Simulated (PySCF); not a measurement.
C2H6GeS2

The calculation's input:

```
{"job": {"kind": "uv", "xc": "PBE0", "basis": "def2-SVPD", "nstates": 6, "ntriplets": 2}, "charge": 0, "multiplicity": 1}
C     -1.524776    -0.711904    -0.012080
C     -0.617274     0.329190    -0.543988
S     -0.846461     1.056215    -1.974030
Ge     0.990728     0.829877     0.513815
S      2.451148    -0.827740     0.510602
H     -0.958778    -1.630867     0.163096
H     -1.914493    -0.392014     0.957319
H     -2.350448    -0.915023    -0.691462
H      1.583861     2.070421    -0.104045
H      0.659140     1.068388     1.968180
H      2.532779    -0.873874    -0.813371
```

Launched as:

```sh
OMP_NUM_THREADS=1 python probes_run.py task.json out
```

Geometry: GFN2-xTB.

All numbers below come from PBE0/def2-SVPD, SCF density, gas phase in PySCF 2.14.0.

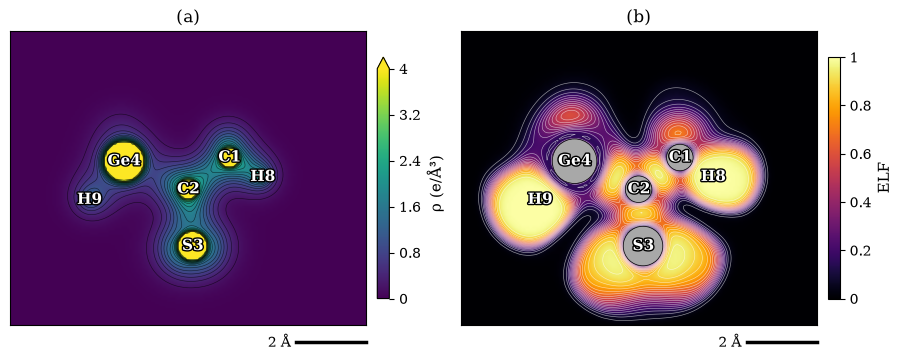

Figure 1. (a) total electron density; (b) ELF on the plane of atoms C2, C1 and H8. Grey discs cover the atomic cores in the ELF map.

What do the fields say about this system?

Answer.
- The section cuts through C, S, Ge and H sites.
- C–C (1.48 Å): ρ is about 1.8 e/Å³ halfway; the ELF peaks at about 0.95 between the atoms; a covalent bond.
- C–S (1.62 Å): the density is about 1.7 e/Å³ at the midpoint; the ELF peaks at about 0.90 between the atoms (a covalent bond).
- C–Ge (1.99 Å): ρ is about 0.85 e/Å³ halfway; the ELF peaks at about 0.95 in the valence shell of C, 0.7 Å from its nucleus, and is about 0.70 at the midpoint.
- C–H (1.09 Å): ρ at the midpoint is about 2 e/Å³; the ELF climbs to about 1 towards the hydrogen, as it does in any bond to H: a covalent bond by its length.
- Ge–H (1.51 Å): ρ is about 1.1 e/Å³ halfway; the ELF climbs to about 1 towards the hydrogen.
- The ELF also peaks beside S3, away from the bonds: lone-pair regions.

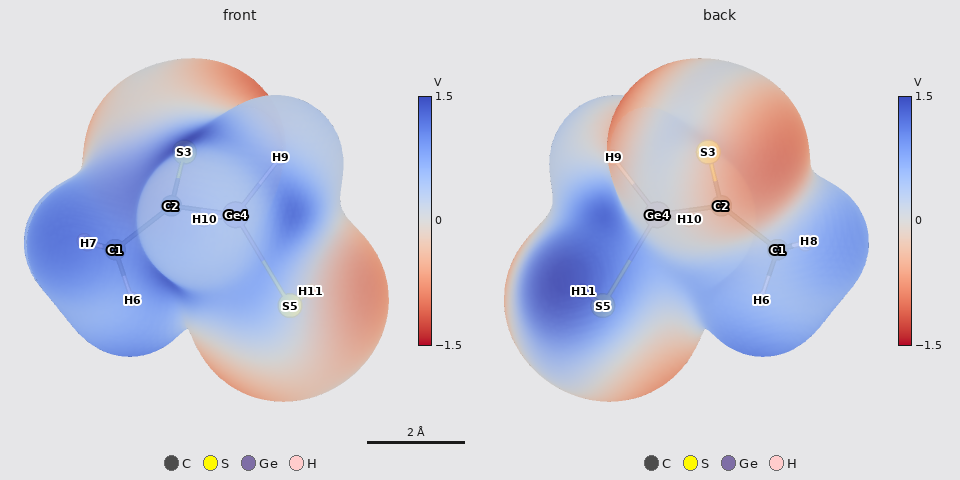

Figure 2. The electrostatic potential painted on the density surface at 0.002 e/bohr³, seen from the front and from behind; the colour scale runs from red (negative) to blue (positive).

Which sites attract a positive test charge, and which a negative one?

Answer. A positive charge is drawn to the negative regions and a negative charge to the positive ones. The most negative region (about −0.9 V) lies over S3, the most positive (about +1.5 V) over Ge4 and H11.

How polar is the molecule by this calculation?

Answer. Its dipole moment is 1.48 D.

Time and hardware: the TDDFT PBE0/def2-SVPD run behind this (11 atoms in its input) needed 25 s of wall time on one thread of Intel Xeon Platinum 8488C, with a peak memory of 0.82 GiB. The host was shared with other jobs, which can slow a run.
